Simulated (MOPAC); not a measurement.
## Geometry relaxation, with input and output: ZrCl₃F (part 1 of 2)

- system: ZrCl₃F, SMILES [F][Zr]([Cl])([Cl])[Cl]
- method: PM6-D3, closed shell, dispersion D3, COSMO solvent benzene (MOPAC 23.2.5)

The geometry comes from this level: GFN2-xTB.

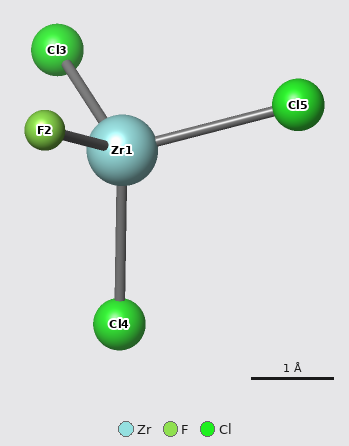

Figure 1. The starting structure (ball-and-stick view, seen at a tilt; atoms are numbered from 1 in the order of the input). Sticks mark near contacts.

Input file (cl3fzr.mop)
```
LBFGS GNORM=0.05 CYCLES=200 EPS=2.27 PM6-D3 THREADS=1 AUX(PRECISION=6)
Cl3FZr
[F][Zr]([Cl])([Cl])[Cl]
Zr
F 1 r2
Cl 1 r3 2 a3
Cl 1 r4 2 a4 3 d4
Cl 1 r5 2 a5 4 d5

r2 1.833240
r3 2.248992
a3 112.315750
r4 2.248665
a4 112.321260
d4 -119.997520
r5 2.248919
a5 112.295800
d5 -120.002250

PM6-D3 THERMO OLDGEO EPS=2.27 FORCE AUX(PRECISION=6) THREADS=1
vibrations at the optimised geometry
```

Hardware: 1 thread of Arm Neoverse N1, 54 GiB of memory available, shared host.

Command:
```bash
mopac cl3fzr.mop
```

What the program printed
```
MOPAC v23.2.5
PM6-D3 CALCULATION RESULTS

 *  PM6-D3     - CORRECT DISPERSION USING D3 METHOD
 *  EPS=2.27   - USE COSMO IMPLICIT SOLVATION MODEL
 *  LBFGS      - USE THE LBFGS GEOMETRY OPTIMIZER
 *  THREADS=1  - MULTI-THREADING NOT USED
 *  CYCLES=    - DO A MAXIMUM OF 200 STEPS
 *  GNORM      - EXIT WHEN GRADIENT NORM DROPS BELOW 0.050
 *  AUX        - OUTPUT AUXILIARY INFORMATION
LBFGS GNORM=0.05 CYCLES=200 EPS=2.27 PM6-D3 THREADS=1 AUX(PRECISION=6) SYMMETRY
 Cl3FZr
 [F][Zr]([Cl])([Cl])[Cl]
  ATOM    CHEMICAL      BOND LENGTH      BOND ANGLE     TWIST ANGLE
 NUMBER    SYMBOL       (ANGSTROMS)      (DEGREES)       (DEGREES)
   (I)                     NA:I           NB:NA:I       NC:NB:NA:I       NA    NB    NC
     1      Zr          0.00000000       0.0000000       0.0000000        0     0     0
     2       F          1.83324000  *    0.0000000       0.0000000        1     0     0
     3      Cl          2.24899200  *  112.3157500  *    0.0000000        1     2     0
     4      Cl          2.24866500  *  112.3212600  * -119.9975200  *     1     2     3
     5      Cl          2.24891900  *  112.2958000  * -120.0022500  *     1     2     4

          CARTESIAN COORDINATES

    NO.       ATOM           X           Y           Z

     1        Zr          0.0000      0.0000      0.0000
     2         F          1.8332      0.0000      0.0000
     3        Cl         -0.8540      2.0806      0.0000
     4        Cl         -0.8540     -1.0400      1.8015
     5        Cl         -0.8532     -1.0404     -1.8020

           Empirical Formula: Zr F Cl3  =     5 atoms

      MOLECULAR POINT GROUP   :   C3v

      RHF CALCULATION, NO. OF DOUBLY OCCUPIED LEVELS = 16

          Geometry optimization using L-BFGS
 CYCLE:     1 TIME:   0.023 TIME LEFT:  2.00D  GRAD.:    88.576 HEAT: -238.1721
 CYCLE:     2 TIME:   0.008 TIME LEFT:  2.00D  GRAD.:    88.129 HEAT: -238.2487
 CYCLE:     3 TIME:   0.016 TIME LEFT:  2.00D  GRAD.:     9.071 HEAT: -247.4819
 CYCLE:     4 TIME:   0.008 TIME LEFT:  2.00D  GRAD.:     3.448 HEAT: -247.6202
 CYCLE:     5 TIME:   0.008 TIME LEFT:  2.00D  GRAD.:     2.223 HEAT: -247.6624
 CYCLE:     6 TIME:   0.008 TIME LEFT:  2.00D  GRAD.:     1.027 HEAT: -247.6861
 CYCLE:     7 TIME:   0.016 TIME LEFT:  2.00D  GRAD.:     0.340 HEAT: -247.6888
 CYCLE:     8 TIME:   0.008 TIME LEFT:  2.00D  GRAD.:     0.128 HEAT: -247.6891
 CYCLE:     9 TIME:   0.008 TIME LEFT:  2.00D  GRAD.:     0.008 HEAT: -247.6891

 -------------------------------------------------------------------------------
 LBFGS GNORM=0.05 CYCLES=200 EPS=2.27 PM6-D3 THREADS=1 AUX(PRECISION=6) SYMMETRY
 Cl3FZr
 [F][Zr]([Cl])([Cl])[Cl]

     HERBERTS TEST WAS SATISFIED IN BFGS
     SCF FIELD WAS ACHIEVED

                              PM6-D3 CALCULATION

          FINAL HEAT OF FORMATION =       -247.68915 KCAL/MOL =   -1036.33140 KJ/MOL
          VAN DER WAALS AREA      =        162.98 SQUARE ANGSTROMS

          DIELECTRIC ENERGY       =         -0.05824 EV
          COSMO AREA              =        162.98 SQUARE ANGSTROMS
          COSMO VOLUME            =        183.48 CUBIC ANGSTROMS

          GRADIENT NORM           =          0.00813          =       0.00364 PER ATOM
          IONIZATION POTENTIAL    =         10.994589 EV
          HOMO LUMO ENERGIES (EV) =        -10.995 -1.457
          NO. OF FILLED LEVELS    =         16
          MOLECULAR WEIGHT        =        216.5774         POINT GROUP:  C3v

          MOLECULAR DIMENSIONS (Angstroms)

            Atom       Atom       Distance
           Cl     5   Cl     3     3.87468
           Cl     4    F     2     3.50350
           Cl     4   Cl     3     2.58172

          SCF CALCULATIONS        =         11

          WALL-CLOCK TIME         =      0.109 SECONDS
          COMPUTATION TIME        =      0.112 SECONDS

  ATOM    CHEMICAL      BOND LENGTH      BOND ANGLE     TWIST ANGLE
 NUMBER    SYMBOL       (ANGSTROMS)      (DEGREES)       (DEGREES)
   (I)                     NA:I           NB:NA:I       NC:NB:NA:I       NA    NB    NC
     1      Zr          0.00000000       0.0000000       0.0000000        0     0     0
     2       F          1.93495623  *    0.0000000       0.0000000        1     0     0
     3      Cl          2.36250346  *  108.7820498  *    0.0000000        1     2     0
     4      Cl          2.36296669  *  108.7992469  * -120.0122291  *     1     2     3
     5      Cl          2.36286767  *  108.7824517  * -119.9718625  *     1     2     4

                             CARTESIAN COORDINATES

   1   Zr        0.000000000     0.000000000     0.000000000
   2    F        1.934956230     0.000000000     0.000000000
   3   Cl       -0.760653121     2.236700564     0.000000000
   4   Cl       -0.761473702    -1.118868788     1.936982706
   5   Cl       -0.760786076    -1.119057887    -1.937022873

           Empirical Formula: Zr F Cl3  =     5 atoms

      MOLECULAR POINT GROUP   :   C3v

                  EIGENVALUES
 -39.08718 -26.12692 -26.12426 -25.89377 -14.99837 -14.86108 -14.85977 -13.64329
 -13.64313 -12.52727 -12.45305 -12.45281 -12.20449 -11.38888 -11.38867 -10.99459
  -1.45677   0.79597   0.79637   1.06093   1.16277   1.16324   3.22562   3.22623
   4.36059  89.20142  89.54877  89.60008  89.60691  89.96344  89.96620  89.97956
  90.26558  90.27236  90.35554  90.36013  90.41285  90.41529  90.42133  90.67205

              NET ATOMIC CHARGES AND DIPOLE CONTRIBUTIONS

  ATOM NO.   TYPE          CHARGE      No. of ELECS.   s-Pop       p-Pop       d-Pop
    1         Zr           1.192663        2.8073     0.29944     0.93750     1.57040
    2          F          -0.432944        7.4329     1.92060     5.51235
    3         Cl          -0.252468        7.2525     1.99151     5.26022     0.00074
    4         Cl          -0.253715        7.2537     1.99152     5.26146     0.00074
    5         Cl          -0.253535        7.2535     1.99151     5.26128     0.00074
 DIPOLE           X         Y         Z       TOTAL
 POINT-CHG.    -1.247     0.014    -0.002     1.247
 HYBRID         0.869    -0.003     0.000     0.869
 SUM           -0.377     0.011    -0.001     0.378

          ATOMIC ORBITAL ELECTRON POPULATIONS

     Atom    s        px        py        pz      x^2-y^2     xz        z^2       yz        xy
    1 Zr   0.29944   0.26939   0.33412   0.33399   0.31780   0.29448   0.32883   0.33467   0.29462
    2  F   1.92060   1.78552   1.86343   1.86339
    3 Cl   1.99151   1.81557   1.61314   1.83151   0.00015   0.00004   0.00004   0.00032   0.00019
    4 Cl   1.99152   1.81587   1.77737   1.66822   0.00014   0.00015   0.00024   0.00013   0.00008
    5 Cl   1.99151   1.81587   1.77725   1.66816   0.00014   0.00015   0.00024   0.00013   0.00008

                              PM6-D3 CALCULATION RESULTS

 *  PM6-D3     - CORRECT DISPERSION USING D3 METHOD
 *  EPS=2.27   - USE COSMO IMPLICIT SOLVATION MODEL
 *  OLDGEO     - PREVIOUS GEOMETRY TO BE USED
 *  FORCE      - FORCE CALCULATION SPECIFIED
 *  THREADS=1  - MULTI-THREADING NOT USED
 *  AUX        - OUTPUT AUXILIARY INFORMATION
 *  THERMO     - THERMODYNAMIC QUANTITIES TO BE CALCULATED
PM6-D3 THERMO OLDGEO EPS=2.27 FORCE AUX(PRECISION=6) THREADS=1
 vibrations at the optimised geometry
 [F][Zr]([Cl])([Cl])[Cl]
  ATOM    CHEMICAL      BOND LENGTH      BOND ANGLE     TWIST ANGLE
 NUMBER    SYMBOL       (ANGSTROMS)      (DEGREES)       (DEGREES)
   (I)                     NA:I           NB:NA:I       NC:NB:NA:I       NA    NB    NC
     1      Zr          0.00000000       0.0000000       0.0000000        0     0     0
     2       F          1.93495623  *    0.0000000       0.0000000        1     0     0
     3      Cl          2.36250346  *  108.7820498  *    0.0000000        1     2     0
     4      Cl          2.36296669  *  108.7992469  * -120.0122291  *     1     2     3
     5      Cl          2.36286767  *  108.7824517  * -119.9718625  *     1     2     4

          CARTESIAN COORDINATES

    NO.       ATOM           X           Y           Z

     1        Zr          0.0000      0.0000      0.0000
     2         F          1.9350      0.0000      0.0000
     3        Cl         -0.7607      2.2367      0.0000
     4        Cl         -0.7615     -1.1189      1.9370
     5        Cl         -0.7608     -1.1191     -1.9370

           Empirical Formula: Zr F Cl3  =     5 atoms

      MOLECULAR POINT GROUP   :   C3v

      RHF CALCULATION, NO. OF DOUBLY OCCUPIED LEVELS = 16

          HEAT OF FORMATION =    -247.689148 KCALS/MOLE

          CARTESIAN COORDINATE DERIVATIVES

   NUMBER  ATOM         X            Y            Z

     1      Zr      0.000034    -0.019534     0.072876
     2       F      0.002338     0.013604    -0.073280
     3      Cl     -0.004357    -0.000846    -0.001771
     4      Cl     -0.002317     0.000006    -0.002760
     5      Cl      0.004302     0.006770     0.004936

 DIPOLE           X         Y         Z       TOTAL
 POINT-CHG.    -1.247     0.014    -0.002     1.247
 HYBRID         0.869    -0.003     0.000     0.869
 SUM           -0.377     0.011    -0.001     0.378

          GRADIENT NORM =   0.10666

          TIME FOR SCF CALCULATION =    0.02

          TIME FOR DERIVATIVES     =    0.01

          MOLECULAR WEIGHT =  216.58

          ROTATIONAL CONSTANTS IN CM(-1)

          A =    0.04325278   B =    0.04324044   C =    0.03167637

           PRINCIPAL MOMENTS OF INERTIA IN UNITS OF 10**(-40)*GRAM-CM**2

          A =      647.1896   B =      647.3743   C =      883.7109

          ORIENTATION OF MOLECULE IN FORCE CALCULATION

    NO.       ATOM         X         Y         Z

     1         Zr       0.2040    0.0002    0.0000
     2          F       2.1389    0.0002    0.0000
     3         Cl      -0.5567    2.2369    0.0000
     4         Cl      -0.5575   -1.1187    1.9370
     5         Cl      -0.5568   -1.1189   -1.9370

    FIRST DERIVATIVES WILL BE USED IN THE CALCULATION OF SECOND DERIVATIVES

          ESTIMATED TIME TO COMPLETE CALCULATION =        0.70 SECONDS

    FOR POINT-GROUP C3v  THERE ARE   6 UNIQUE SYMMETRY FUNCTIONS.

 STEP:   1 TIME =     0.03 SECS, INTEGRAL =      0.03 TIME LEFT: 172799.95
 STEP:   2 TIME =     0.02 SECS, INTEGRAL =      0.05 TIME LEFT: 172799.92
 STEP:   3 TIME =     0.02 SECS, INTEGRAL =      0.08 TIME LEFT: 172799.90
 STEP:   4 TIME =     0.02 SECS, INTEGRAL =      0.10 TIME LEFT: 172799.88
 STEP:   5 TIME =     0.02 SECS, INTEGRAL =      0.12 TIME LEFT: 172799.85
 STEP:   6 TIME =     0.02 SECS, INTEGRAL =      0.15 TIME LEFT: 172799.83
 STEP:   7 TIME =     0.02 SECS, INTEGRAL =      0.17 TIME LEFT: 172799.80
 STEP:   8 TIME =     0.02 SECS, INTEGRAL =      0.20 TIME LEFT: 172799.78
 STEP:   9 TIME =     0.03 SECS, INTEGRAL =      0.23 TIME LEFT: 172799.75
 STEP:  10                       INTEGRAL =      0.23 TIME LEFT: 172799.75
 STEP:  11                       INTEGRAL =      0.23 TIME LEFT: 172799.75
 STEP:  12                       INTEGRAL =      0.23 TIME LEFT: 172799.75
 STEP:  13                       INTEGRAL =      0.23 TIME LEFT: 172799.75
 STEP:  14                       INTEGRAL =      0.23 TIME LEFT: 172799.75
 STEP:  15                       INTEGRAL =      0.23 TIME LEFT: 172799.75

(To convert to Hartree/Bohr^2, multiply by (10^(-21) x N x a0^2)/(4.184 x 627.51) =  0.0642)

           FORCE MATRIX IN MILLIDYNES/ANGSTROM

                 Zr  1       F  2      Cl  3      Cl  4      Cl  5
 ------------------------------------------------------------------
    Zr    1   4.842848
     F    2   3.156195   3.263570
    Cl    3   1.446187   0.090801   1.586288
    Cl    4   1.443299   0.090156   0.086950   1.586288
    Cl    5   1.444694   0.089955   0.086047   0.086950   1.586288

          HEAT OF FORMATION =    -247.689148 KCALS/MOLE

          ZERO POINT ENERGY       2.886 KCAL/MOL

           NORMAL COORDINATE ANALYSIS (Total motion = 1 Angstrom)

   Root No.       1         2         3         4         5         6         7         8

                 1 E       1 E       1 A1      2 E       2 E       2 A1      3 E       3 E

                  76.7      76.7      90.1     111.9     111.9     296.4     331.9     331.9

           1    0.0000   -0.0000    0.1768   -0.0000    0.0001    0.0802   -0.0001   -0.0001
           2    0.0114   -0.0564   -0.0001   -0.1157    0.0347   -0.0000    0.0118   -0.2146
           3   -0.0563   -0.0114    0.0001   -0.0347   -0.1157    0.0000    0.2342    0.0108
           4    0.0001   -0.0001    0.1771    0.0001   -0.0002    0.0828    0.0000    0.0000
           5    0.0493   -0.2440   -0.0000    0.4341   -0.1303    0.0001   -0.0008    0.0153
           6   -0.2436   -0.0493    0.0000    0.1303    0.4342   -0.0000   -0.0166   -0.0007
           7    0.0278   -0.1379   -0.1834    0.1194   -0.0359   -0.0836    0.0066   -0.1185
           8    0.0191   -0.0951   -0.1130   -0.0830    0.0248    0.2662   -0.0203    0.3662
           9    0.2788    0.0563   -0.0001    0.0379    0.1262   -0.0000    0.0036    0.0003
          10   -0.1332    0.0448   -0.1832   -0.0287    0.1214   -0.0836    0.1090    0.0646
          11    0.1245    0.2181    0.0566    0.1011    0.0684   -0.1331    0.1698    0.0971
          12   -0.0343    0.1618   -0.0980    0.0814   -0.0577    0.2305   -0.2897   -0.1739
          13    0.1053    0.0932   -0.1833   -0.0907   -0.0855   -0.0836   -0.1154    0.0542
          14   -0.1993    0.1528    0.0566    0.0468   -0.1127   -0.1331   -0.1794    0.0808
          15    0.0310   -0.1623    0.0979   -0.0998   -0.0035   -0.2305   -0.3076    0.1461

   Root No.       9

                 3 A1

                 591.6

           1   -0.1722
           2    0.0001
           3   -0.0001
           4    0.8241
           5   -0.0003
           6    0.0002
           7    0.0004
           8   -0.0012
           9    0.0000
          10    0.0005
          11    0.0006
          12   -0.0010
          13    0.0004
          14    0.0006
          15    0.0010

           MASS-WEIGHTED COORDINATE ANALYSIS (NORMAL COORDINATES)

   Root No.       1         2         3         4         5         6         7         8

                 1 E       1 E       1 A1      2 E       2 E       2 A1      3 E       3 E

                  76.7      76.7      90.1     111.9     111.9     296.4     331.9     331.9

           1    0.0001   -0.0001    0.5834   -0.0001    0.0002    0.2554   -0.0002   -0.0003
           2    0.0402   -0.1987   -0.0002   -0.4066    0.1221   -0.0001    0.0282   -0.5890
           3   -0.1987   -0.0402    0.0002   -0.1221   -0.4066    0.0001    0.5890    0.0282
           4    0.0002   -0.0001    0.2666    0.0002   -0.0003    0.1204    0.0000    0.0000
           5    0.0793   -0.3925   -0.0000    0.6964   -0.2091    0.0001   -0.0009    0.0191
           6   -0.3923   -0.0794    0.0000    0.2091    0.6964   -0.0000   -0.0191   -0.0009
           7    0.0611   -0.3031   -0.3772    0.2616   -0.0786   -0.1659    0.0098   -0.2028
           8    0.0421   -0.2090   -0.2325   -0.1818    0.0544    0.5284   -0.0302    0.6264
           9    0.6132    0.1237   -0.0001    0.0830    0.2766   -0.0000    0.0057    0.0004
          10   -0.2931    0.0985   -0.3767   -0.0628    0.2660   -0.1660    0.1712    0.1101
          11    0.2738    0.4793    0.1164    0.2217    0.1498   -0.2642    0.2666    0.1654
          12   -0.0755    0.3555   -0.2015    0.1784   -0.1265    0.4576   -0.4549   -0.2963
          13    0.2317    0.2048   -0.3770   -0.1988   -0.1874   -0.1659   -0.1806    0.0931
          14   -0.4384    0.3357    0.1164    0.1026   -0.2471   -0.2642   -0.2810    0.1389
          15    0.0683   -0.3566    0.2013   -0.2186   -0.0077   -0.4577   -0.4816    0.2512

   Root No.       9

                 3 A1

                 591.6

           1   -0.4162
           2    0.0002
           3   -0.0001
           4    0.9092
           5   -0.0003
           6    0.0002
           7    0.0006
           8   -0.0018
           9    0.0000
          10    0.0008
          11    0.0009
          12   -0.0015
          13    0.0007
          14    0.0009
          15    0.0016

          DESCRIPTION OF VIBRATIONS

 VIBRATION          2    1E          ATOM PAIR     ENERGY CONTRIBUTION    RADIAL
 FREQUENCY            76.67         Zr1 -- Cl4         +36.2% ( 74.0%)      0.1%
 TRANSITION DIPOLE   0.5051         Zr1 -- Cl5         +27.0% ( 63.9%)      0.8%
 TRAVEL (Ang.)       0.3124         Zr1 -- F 2         +24.2% ( 60.5%)      0.0%
 REDUCED MASS        9.0109         Zr1 -- Cl3         +12.6% ( 43.7%)      6.5%
 EFFECTIVE MASS     39.1029
 FORCE CONSTANT      0.0312

 VIBRATION          3    1A1         ATOM PAIR     ENERGY CONTRIBUTION    RADIAL
 FREQUENCY            90.09         Zr1 -- Cl3         +31.5% (173.3%)      0.8%
 TRANSITION DIPOLE   2.5089         Zr1 -- Cl5         +31.5% (173.3%)      0.8%
 TRAVEL (Ang.)       0.2252         Zr1 -- Cl4         +31.5% (173.3%)      0.8%
 REDUCED MASS       14.7560         Zr1 -- F 2          +5.5% ( 72.4%)    100.0%
 EFFECTIVE MASS    120.9536
 FORCE CONSTANT      0.0706

 VIBRATION          5    2E          ATOM PAIR     ENERGY CONTRIBUTION    RADIAL
 FREQUENCY           111.91         Zr1 -- F 2         +44.8% (106.7%)      0.0%
 TRANSITION DIPOLE   2.3654         Zr1 -- Cl3         +24.3% ( 78.5%)      0.3%
 TRAVEL (Ang.)       0.2547         Zr1 -- Cl5         +18.8% ( 69.1%)      2.5%
 REDUCED MASS        9.2850         Zr1 -- Cl4         +12.1% ( 55.4%)     11.4%
 EFFECTIVE MASS     40.2418
 FORCE CONSTANT      0.0685
```
